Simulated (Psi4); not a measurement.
# A workflow on C2H2O (SMILES [CH]C=O)

Wanted: a geometry optimisation (triplet C2H2O, UTPSS-D4/def2-SVP), then a single-point energy (doublet C2H2O+, UTPSS-D4/def2-SVP), then a geometry optimisation (doublet C2H2O+, UTPSS-D4/def2-SVP) of C2H2O. 

The calculation is run with Psi4 1.11.

## Step 1: The molecule

C2H2O: 5 atoms, total charge 0, spin state triplet. SMILES: `[CH]C=O`. The coordinates come from a GFN2-xTB relaxation. The run starts from this shape.

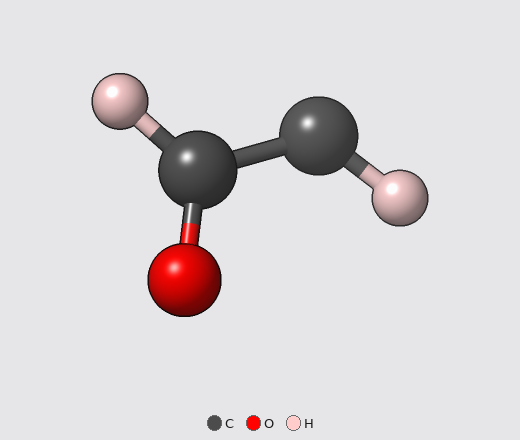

The structure, seen from a chosen angle (carbon dark grey, oxygen red, hydrogen pink).

## Step 2: A geometry optimisation at UTPSS-D4/def2-SVP (density fitting) (run 1)

File calc.inp:

```
memory 1.6 GB

molecule mol {
  0 3
  C     -0.278480    -0.846830     0.351420
  C      0.359550     0.352180     0.034740
  O     -0.176840     1.055050    -0.824630
  H     -1.192930    -1.196650    -0.097920
  H      1.288690     0.636240     0.536390
  units angstrom
}

set {
  basis def2-SVP
  reference uks
}

energy_value = optimize("tpss-d4")
print_variables()
```

Command:

```console
$ psi4 -i calc.inp -o calc.out -n 1
```

calc.out:

```text
[...]
  Running in c1 symmetry.
[...]
  Nuclear repulsion =   58.254226698927674
[...]
  Multiplicity = 3
[...]
  Nalpha       = 12
  Nbeta        = 10
[...]
    Number of basis functions: 52
[...]
   @DF-UKS iter   1:  -152.27749713359015   -3.09070e-01   9.33721e-03 ADIIS/DIIS
[...]
   @DF-UKS iter   8:  -152.40750522009688   -6.82121e-13   7.71383e-09 DIIS
[...]
   @S^2 Observed:                2.017224013E+00
[...]
  @DF-UKS Final Energy:  -152.40750522009688
   => Energetics <=
    Nuclear Repulsion Energy =             57.1106842425521606
    One-Electron Energy =                -319.3971944945732275
    Two-Electron Energy =                 129.9685624351785123
    DFT Exchange-Correlation Energy =     -20.0869207526583438
    Empirical Dispersion Energy =          -0.0026366505960083
    VV10 Nonlocal Energy =                  0.0000000000000000
    Total Energy =                       -152.4075052200968798
[...]
  -Total Gradient:
     Atom            X                  Y                   Z
    ------   -----------------  -----------------  -----------------
       1       -0.000021857742    -0.000120787106     0.000055203924
       2        0.000008469273     0.000184300373    -0.000101286508
       3        0.000026257162    -0.000061212446     0.000054342002
       4       -0.000026621955     0.000014919308    -0.000026532706
       5       -0.000006437274    -0.000015128482     0.000001891016
[...]
```

The script printed:

```text
Optimizer: Optimization complete!
```

It took 43 s on 1 thread of AMD EPYC 9R45 (Zen 5), shared host; peak memory 0.63 GiB.

The path in brief:

```csv
step,energy from the first frame kept (eV),largest force (eV/Å)
0,0.0000,1.1901
1,-0.0550,0.3262
2,-0.0558,0.2409
3,-0.0541,0.3949
4,-0.0575,0.0252
5,-0.0575,0.0108
```

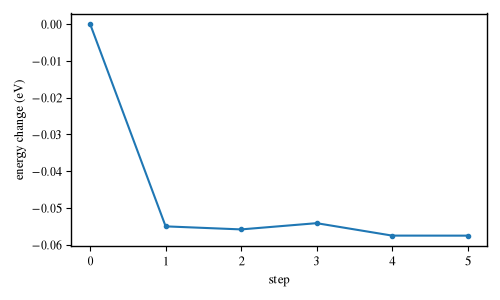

Energy along the run.

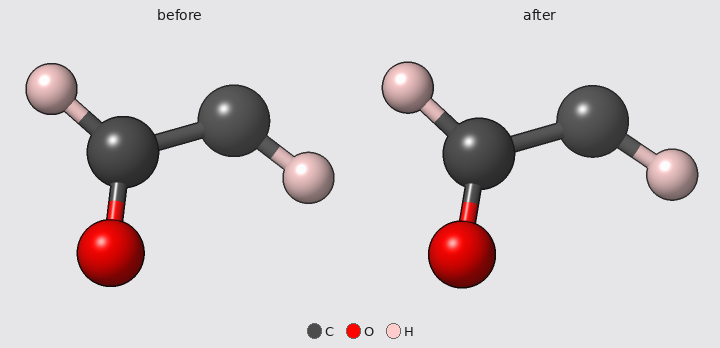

Before and after, at one scale.

After the run. Bond lengths: C1–C2 1.431 Å, C2–O3 1.241 Å, C1–H4 1.099 Å, C2–H5 1.115 Å. Angles: C1–C2–O3 119.4°, C1–C2–H5 118.7°, O3–C2–H5 121.9°, C2–C1–H4 128.6°.

## Step 3: The doublet cation: a single-point energy at UTPSS-D4/def2-SVP (density fitting) (run 2)

File c2h2o.inp:

```
memory 1600 MB

molecule molecule1 {
  1 2
  C     -0.301837    -0.882823     0.357206
  C      0.349559     0.348928     0.029989
  O     -0.149900     1.092482    -0.829354
  H     -1.230307    -1.299217    -0.057090
  H      1.295576     0.612020     0.558199
  units angstrom
  symmetry c1
}

set basis def2-SVP
set reference uks

result, w = energy('tpss-d4', return_wfn=True)
print_variables()
```

Command:

```console
$ psi4 c2h2o.inp c2h2o.out -n 1
```

c2h2o.out:

```text
[...]
  Running in c1 symmetry.
[...]
  Nuclear repulsion =   57.110676138118173
[...]
  Multiplicity = 2
[...]
  Nalpha       = 11
  Nbeta        = 10
[...]
    Number of basis functions: 52
[...]
   @DF-UKS iter   1:  -151.88720400828089    2.20778e-02   9.04761e-03 ADIIS/DIIS
[...]
   @DF-UKS iter  15:  -152.03340475807511   -1.09279e-08   1.92201e-07 DIIS
[...]
   @S^2 Observed:                1.411285962E+00
[...]
  @DF-UKS Final Energy:  -152.03340475807511
   => Energetics <=
    Nuclear Repulsion Energy =             57.1106761381181727
    One-Electron Energy =                -312.2106710287625901
    Two-Electron Energy =                 122.7844682721342480
    DFT Exchange-Correlation Energy =     -19.7158751296812511
    Empirical Dispersion Energy =          -0.0020030098837053
    VV10 Nonlocal Energy =                  0.0000000000000000
    Total Energy =                       -152.0334047580751076
[...]
 Multipole Moments:
 ------------------------------------------------------------------------------------
     Multipole            Electronic (a.u.)      Nuclear  (a.u.)        Total (a.u.)
 ------------------------------------------------------------------------------------
 L = 1.  Multiply by 2.5417464519 to convert [e a0] to [Debye]
 Dipole X            :          0.0180322            0.1391818            0.1572139
 Dipole Y            :          0.2380788           -1.1031945           -0.8651158
 Dipole Z            :         -0.1432240            0.8288501            0.6856261
 Magnitude           :                                                    1.1149999
[...]
```

Run time: 10 s. Hardware: 1 thread of AMD EPYC 9R45 (Zen 5), shared host; peak memory 0.6 GiB.

## Step 4: The doublet cation: a structure relaxation at UTPSS-D4/def2-SVP (density fitting) (run 3)

File input.inp:

```
memory 1.6 GB

molecule {
  1 2
  C     -0.301837    -0.882823     0.357206
  C      0.349559     0.348928     0.029989
  O     -0.149900     1.092482    -0.829354
  H     -1.230307    -1.299217    -0.057090
  H      1.295576     0.612020     0.558199
  symmetry c1
}

set basis def2-SVP
set reference uks

opt('tpss-d4')
print_variables()
```

Command:

```console
$ psi4 input.inp input.out -n 1
```

input.out:

```text
Psi4 1.11 release

gradient() will perform analytic gradient computation.

   => Loading Basis Set <=

    Name: DEF2-SVP
    Role: ORBITAL
    Keyword: BASIS

   => TPSS-D4(BJ,EEQ)ATM: Empirical Dispersion <=

        a1 =       0.428223
        a2 =       4.542571
       alp =      16.000000
        s6 =       1.000000
        s8 =       1.765964
        s9 =       1.000000
        ga =       3.000000
        gc =       2.000000
        wf =       6.000000

[... 823 lines left out ...]
   @DF-UKS iter   5:  -152.06117449612142   -6.06683e-04   2.09091e-04 ADIIS/DIIS
[... 906 lines left out ...]
 Dipole X            :         -0.1005323           -0.1083168           -0.2088491
[... 1040 lines left out ...]
    One-Electron Energy =                -323.9119739070939659
[... 1086 lines left out ...]
    Total Energy =                       -151.8237763038588355
[... 1200 lines left out ...]
PsiException: Could not converge geometry optimization in 50 iterations.
[... 4 lines left out ...]
psi4.driver.p4util.exceptions.OptimizationConvergenceError: Could not converge geometry optimization in 50 iterations.
[... 1 line left out ...]
Printing out the relevant lines from the Psithon --> Python processed input file:
      symmetry c1
    """)
    core.IO.set_default_namespace("")
    core.set_global_option("BASIS", "def2-SVP")
    core.set_global_option("REFERENCE", "uks")
--> opt('tpss-d4')
    print_variables()

!-------------------------------------------------------------!
!                                                             !
!  Could not converge geometry optimization in 50 iterations. !
!                                                             !
!-------------------------------------------------------------!

    Psi4 run time: 0:06:22.09

[set-up sections that repeat, and orbital energies of the middle runs, are left out above]
```

Run time: 6.4 min. Hardware: 1 thread of AMD EPYC 9R45 (Zen 5), shared host; peak memory 0.64 GiB.

No converged result was reached.

## Step 5: What came out

| quantity | value |
| --- | --- |
| run 1, UTPSS-D4/def2-SVP: total energy at the end | -152.40751 Eh |
| run 1, UTPSS-D4/def2-SVP: dipole moment | 1.62 D |
| run 1, UTPSS-D4/def2-SVP: HOMO energy (highest over α and β) | -6.22 eV |
| run 1, UTPSS-D4/def2-SVP: LUMO energy (lowest over α and β) | -4.18 eV |
| run 1, UTPSS-D4/def2-SVP: dispersion energy | -6.92 kJ/mol |
| run 1, UTPSS-D4/def2-SVP: ⟨S²⟩ | 2.017 |
| doublet cation, run 2: total energy | -152.03340 Eh |
| doublet cation, run 2: HOMO energy (highest over α and β) | -15.05 eV |
| doublet cation, run 2: LUMO energy (lowest over α and β) | -14.13 eV |
| doublet cation, run 2: dispersion energy | -5.26 kJ/mol |
| doublet cation, run 2: ⟨S²⟩ | 1.411 |
| doublet cation, run 3 | no result (not converged) |

What this shows: The optimisation (run 1, UTPSS-D4/def2-SVP) took 6 steps and changed the energy by -0.058 eV. ⟨S²⟩ (doublet cation, run 2) is 1.41 where a pure doublet has 0.75: the reference is spin-contaminated. 1 of the 3 runs did not end normally.
